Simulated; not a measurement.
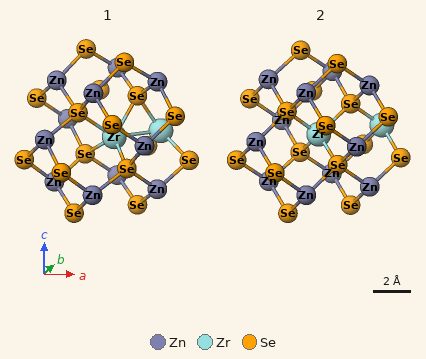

Two geometries of a defect cell of composition Zn$_{30}$Zr$_{2}$Se$_{32}$, drawn at one scale. One is the start of a relaxation, the other its converged end. A ball-and-stick model of the atoms within 5.0 Å of the atom that moves most (axes of the cell of the calculation (origin shifted)), seen slightly off an axis.

The calculation used DFT, PBEsol, PAW, plane waves. (plane-wave cutoff 420 eV; k-point mesh 1 × 1 × 1; mesh shifted by (0.25, 0.25, 0.25); collinear spin; atoms relaxed in a fixed cell; force threshold 0.03 eV/Å; at most 80 steps)

### Which of the two is the end point?

Structure 1 is the relaxed one. Over 7 geometry steps the energy falls by 2.471 eV per cell of the calculation. The largest force component goes from 2.2 to 0.026 eV/Å. The atom that moves furthest is a Zr atom (0.58 Å along [2 2 −1]). Largest moves by element: Zr 0.58 Å, Se 0.44 Å, Zn 0.26 Å. The cell stays as it was. Among the contacts that change: Zr–Zr 3.991 → 2.952 Å, Se–Zr 2.470 → 2.784 Å, Se–Zr 2.367 → 2.605 Å, Se–Zr 2.415 → 2.606 Å. New bonds form, among them: Zr–Zr (3.99 → 2.95 Å). Among the angles between lasting bonds that change: Zr–Se–Zr 108.7° → 70.0°, Se–Zr–Se 107.5° → 89.9°, Zn–Se–Zr 109.6° → 95.4°. The program noted that the starting moments weren't kept. The run took 22 s on 1 × NVIDIA GB200 with 8 threads of Arm Neoverse-V2, peak memory 3 GiB.
